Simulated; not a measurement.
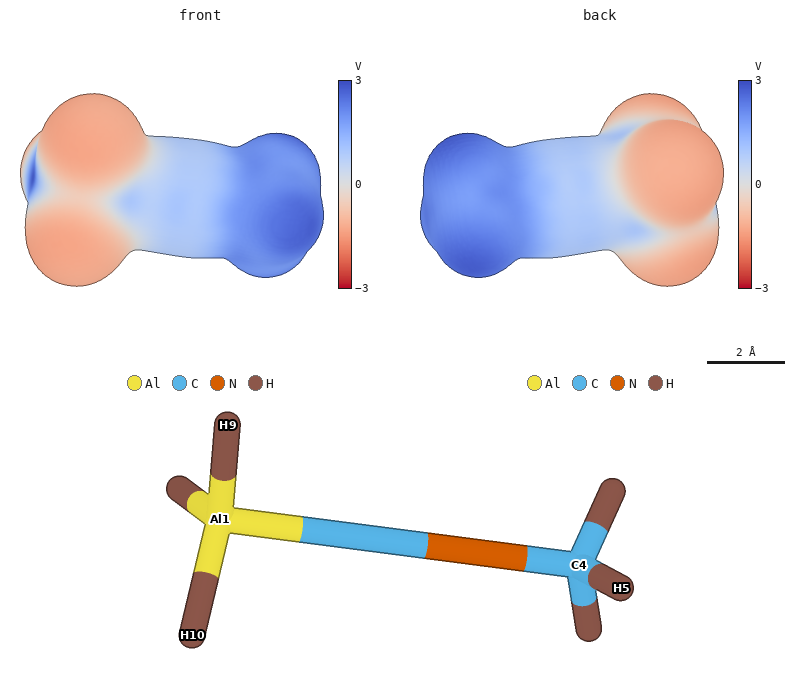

C2H6AlN (Al(CNMe)H3). The electrostatic potential painted on the density surface at 0.004 e/bohr³, seen from the front and from behind; the colour scale runs from red (negative) to blue (positive). The bare structure is drawn below in the same view.

Geometry: r2SCAN-D4/def2-SVP; not at a stationary point (largest force 1.7 eV/Å).

Computed with an electronic-structure code, RKS PBE0-D4/def2-TZVP.

Input

```
crystal:
  periodic: [false, false, false]
  atoms:
    - {symbol: Al, position_ang: [0.000835, 0.005169, -2.430799]}
    - {symbol: C, position_ang: [-0.001004, 0.001367, -0.346600]}
    - {symbol: N, position_ang: [-0.002928, -0.000864, 0.819903]}
    - {symbol: C, position_ang: [-0.000606, -0.004835, 2.230058]}
    - {symbol: H, position_ang: [-1.035703, -0.015799, 2.601195]}
    - {symbol: H, position_ang: [0.509285, 0.896101, 2.601015]}
    - {symbol: H, position_ang: [0.526493, -0.897956, 2.595840]}
    - {symbol: H, position_ang: [1.585812, 0.006958, -2.687793]}
    - {symbol: H, position_ang: [-0.792219, 1.377187, -2.689346]}
    - {symbol: H, position_ang: [-0.789976, -1.367347, -2.693473]}
basis:
  gaussian: {orbitals: def2-TZVP, initial_orbitals: start.molden}
hamiltonian: {xc: pbe0, dispersion: d4}
scf: {omitted_lower_state_checks: [starts]}
output: {forces: true, orbitals: {seedname: orbitals}}
```

Command:

```sh
dft run in.yaml --threads 4 --pin off --events-out ev --progress --plain --max-ram 3916MiB
```

### Which sites attract a positive test charge, and which a negative one?

A positive charge is drawn to the negative regions and a negative charge to the positive ones. The most negative region (about −1.3 V, or −30 kcal/mol for a unit charge) lies over H8, H9 and H10, the most positive (about +2.7 V, or +62 kcal/mol for a unit charge) over Al1, H5, H6 and H7.

Cost: the PBE0-D4/def2-TZVP single point behind this (10 atoms in its input) took 2.3 s of wall time on 4 threads of Arm Neoverse V1. The host was shared, so the time is rough. The program was a development build.
